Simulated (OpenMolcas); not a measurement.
# A workflow on [HO2]− (SMILES [O-]O)

Wanted: a series of 9 runs (UHF/def2-TZVPPD, CASSCF(2,2)/def2-TZVPPD, CASPT2(2,2)/def2-TZVPPD, CASPT2[IPEA 0](2,2)/def2-TZVPPD, SC-NEVPT2(2,2)/def2-TZVPPD, PC-NEVPT2(2,2)/def2-TZVPPD, MC-PDFT[tPBE](2,2)/def2-TZVPPD, MC-PDFT[ftPBE](2,2)/def2-TZVPPD, and more) of [HO2]−. 

The results are computed with OpenMolcas 26.06.

## (1) Starting point

[HO2]− has 3 atoms, charge -1, and is taken as a singlet. SMILES: `[O-]O`. The O1–O2 distance was set to 1.923 Å, away from the relaxed value. At this shape a bond of the SMILES string is far longer than usual.

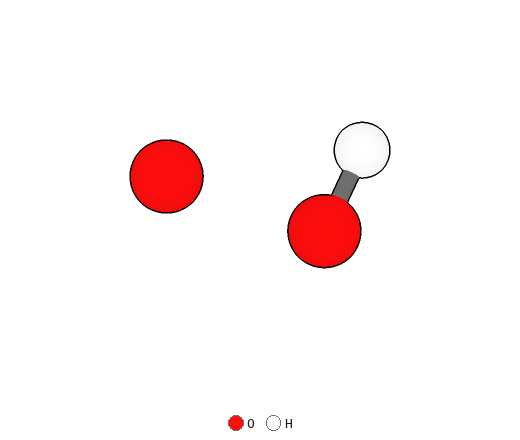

The structure, seen from a chosen angle (oxygen red, hydrogen white).

## (2) The energy at UHF/def2-TZVPPD (run 1)

The input, step1.input:

```
&GATEWAY
  BASLIB = $CurrDir
  COORD
  3
  angstrom
  O       -0.392411       1.467044      -0.050853
  O       -0.242260      -0.445880      -0.180750
  H        0.600030      -0.579720       0.261570
  BASIS = def2-TZVPPD
  GROUP = NoSym

&SEWARD

&SCF
  UHF
  CHARGE = -1
  SCRAMBLE = 0.25
  PRORBITALS = 1
```

The basis set def2-TZVPPD is read from a file made from the Basis Set Exchange's data (not shown).

Run with:

```
$ export MOLCAS_MEM=1860
$ pymolcas step1.input > step1.log
```

The log of the run:

```text
--- Start Module: gateway ---
[...]
--- Stop Module: gateway /rc=_RC_ALL_IS_WELL_ ---
--- Start Module: seward ---
[...]
      Basis functions           97
--- Stop Module: seward /rc=_RC_ALL_IS_WELL_ ---
[...]
--- Start Module: scf ---
[...]
       Convergence after  76 Iterations
[...]
::    Total SCF energy                               -150.2153852725
[...]
      Total spin, S                                     0.5188536365
[...]
      Total electronic charge=   18.000000
      Total            charge=   -1.000000
[...]
      Dipole Moment (debye):
      Origin of the operator (angstrom)=   -0.2893    0.4773   -0.1043
                   X=  1.7031E+00               Y= -3.6360E+00               Z=  5.2247E-01           Total=  4.0489E+00
      Center of Charge (angstrom)
[...]
--- Stop Module: scf /rc=_RC_ALL_IS_WELL_ ---
[...]
```

Wall time 30 s (1 thread of Arm Neoverse V2, shared host); peak memory 0.54 GiB.

## (3) The energy at CASSCF(2,2)/def2-TZVPPD (run 2)

The input, step2.inp:

```
* HO2 CASSCF
&GATEWAY
BasLib = $CurrDir
Coord
3
angstrom
O       -0.392411       1.467044      -0.050853
O       -0.242260      -0.445880      -0.180750
H        0.600030      -0.579720       0.261570
Basis = def2-TZVPPD
Group = NoSym
&SEWARD
&RASSCF
FileOrb = $CurrDir/step1.UnaOrb
Spin = 1
Nactel = 2 0 0
Inactive = 8
Ras2 = 2
OrbListing = Nothing
OrbAppear = Compact
```

The basis set def2-TZVPPD is read from a file made from the Basis Set Exchange's data (not shown).

Run with:

```
$ export MOLCAS_MEM=1860
$ pymolcas step2.inp > step2.log
```

The log of the run:

```text
--- Start Module: gateway ---
[...]
--- Stop Module: gateway /rc=_RC_ALL_IS_WELL_ ---
--- Start Module: seward ---
[...]
      Basis functions           97
--- Stop Module: seward /rc=_RC_ALL_IS_WELL_ ---
[...]
--- Start Module: rasscf ---
[...]
      Number of active orbitals                  2
[...]
      Spin quantum number                      0.0
[...]
      Active orbitals                            2
[...]
      Number of CSFs                             3
[...]
      Number of root(s) required                 1
[...]
      Convergence after 20 iterations
[...]
      printout of CI-coefficients larger than  0.05 for root  1
      energy=    -150.244871
      conf/sym  11     Coeff  Weight
             1  20  -0.93992 0.88345
             3  02   0.34139 0.11655
      Natural orbitals and occupation numbers for root  1
      sym 1:   1.766909   0.233091
      ************************************************************************************************************************
      *                                                    Final results                                                     *
[...]
::    RASSCF root number  1 Total energy:   -150.24487063
[...]
      Total electronic charge=   18.000000
      Total            charge=   -1.000000
[...]
      Dipole Moment (debye):
      Origin of the operator (angstrom)=   -0.2893    0.4773   -0.1043
                   X=  1.5783E+00               Y= -2.8809E+00               Z=  5.3819E-01           Total=  3.3287E+00
      Center of Charge (angstrom)
[...]
--- Stop Module: rasscf /rc=_RC_ALL_IS_WELL_ ---
[...]
```

Wall time 12 s (1 thread of Arm Neoverse V2, shared host); peak memory 0.54 GiB.

Runs 3 to 8 aren't shown in full; the table further down has their settings and results.

## (4) A single-point energy at MRCI(2,2)/def2-TZVPPD (run 9)

The input, step9.input:

```
&GATEWAY
  BASLIB
  $CurrDir
  COORD
  3
  angstrom
  O       -0.392411       1.467044      -0.050853
  O       -0.242260      -0.445880      -0.180750
  H        0.600030      -0.579720       0.261570
  BASIS
  def2-TZVPPD
  GROUP
  NoSym

&SEWARD

&RASSCF
  FILEORB
  $CurrDir/step2.RasOrb
  SPIN
  1
  NACTEL
  2 0 0
  INACTIVE
  8
  RAS2
  2
  ORBLISTING
  Nothing
  ORBAPPEAR
  Compact

&MOTRA
  LUMORB
  FROZEN
  2

&GUGA
  ELECTRONS
  14
  SPIN
  1
  INACTIVE
  6
  ACTIVE
  2
  CIALL
  1

&MRCI
  SDCI
```

The basis set def2-TZVPPD is read from a file made from the Basis Set Exchange's data (not shown).

Run with:

```
$ export MOLCAS_MEM=1860
$ pymolcas step9.input > step9.log
```

The log of the run:

```text
--- Start Module: gateway ---
[...]
--- Stop Module: gateway /rc=_RC_ALL_IS_WELL_ ---
[...]
      Basis functions           97
[...]
      Number of active orbitals                  2
[...]
      Spin quantum number                      0.0
[...]
      Active orbitals                            2
[...]
      Number of CSFs                             3
[...]
      Number of root(s) required                 1
[...]
      Convergence after  4 iterations
[...]
      printout of CI-coefficients larger than  0.05 for root  1
      energy=    -150.244871
      conf/sym  11     Coeff  Weight
             1  20  -0.93992 0.88345
             3  02   0.34139 0.11655
      Natural orbitals and occupation numbers for root  1
      sym 1:   1.766900   0.233100
      ************************************************************************************************************************
      *                                                    Final results                                                     *
[...]
::    RASSCF root number  1 Total energy:   -150.24487063
[...]
      Dipole Moment (debye):
      Origin of the operator (angstrom)=   -0.2893    0.4773   -0.1043
                   X=  1.5783E+00               Y= -2.8810E+00               Z=  5.3820E-01           Total=  3.3288E+00
      Center of Charge (angstrom)
[...]
      *** WARNING: Default frozen orbitals is overwritten by user input.
      *** Default values:   2
[...]
--- Start Module: guga ---
[...]
--- Stop Module: guga /rc=_RC_ALL_IS_WELL_ ---
--- Start Module: mrci ---
[...]
       (But an ACPF correction will be computed)
       USE THE DEFAULT ACPF G-VALUE GFAC=  0.14285714285714285
[...]
                      CI ENERGY:  -150.67460343
[...]
                ACPF CORRECTION:    -0.03936964
[...]
      Total electronic charge=   18.000000
      Total            charge=   -1.000000
[...]
     ACPF CORRECTION:     -0.03936964
[...]
  CI State   1     Total energy:   -150.67460343     QDav:     -0.04664345     QACPF:     -0.03936964
[...]
--- Stop Module: mrci /rc=_RC_ALL_IS_WELL_ ---
[...]
```

Run time: 28 s. Hardware: 1 thread of Arm Neoverse V2, shared host; peak memory 0.54 GiB.

## (5) All runs side by side

```tsv
run	level	scramble	active rule	energy (Eh)	wall time
1	UHF/def2-TZVPPD	0.25	–	-150.215385	30 s
2	CASSCF(2,2)/def2-TZVPPD	–	uhf natural orbitals	-150.244871	12 s
3	CASPT2(2,2)/def2-TZVPPD	–	uhf natural orbitals	-150.700446	7.2 s
4	CASPT2[IPEA 0](2,2)/def2-TZVPPD	–	uhf natural orbitals	-150.705564	7.2 s
5	SC-NEVPT2(2,2)/def2-TZVPPD	–	uhf natural orbitals	-150.696353	6.9 s
6	PC-NEVPT2(2,2)/def2-TZVPPD	–	uhf natural orbitals	-150.696728	7.2 s
7	MC-PDFT[tPBE](2,2)/def2-TZVPPD	–	uhf natural orbitals	-150.796841	7.2 s
8	MC-PDFT[ftPBE](2,2)/def2-TZVPPD	–	uhf natural orbitals	-150.847408	7.2 s
9	MRCI(2,2)/def2-TZVPPD	–	uhf natural orbitals	-150.674603	28 s
```

## (6) Results

```
                                  quantity          value
run 9, MRCI(2,2)/def2-TZVPPD: total energy  -150.67460 Eh
```

**Reading.** Below the UHF energy at the same shape and in the same basis (def2-TZVPPD): CASSCF(2,2) -29.5 mEh; CASPT2(2,2) -485.1 mEh; CASPT2[IPEA 0](2,2) -490.2 mEh; SC-NEVPT2(2,2) -481.0 mEh; PC-NEVPT2(2,2) -481.3 mEh; MRCI(2,2) -459.2 mEh. Active-space methods hold only the correlation inside their space unless a perturbation or CI step follows. Spin contamination of the reference: run 1 ⟨S²⟩ = 0.79. Where it is this large, the reference is a mixture of spin states, and values that rest on it are in doubt. All runs together took 1.9 min, the longest 30 s.
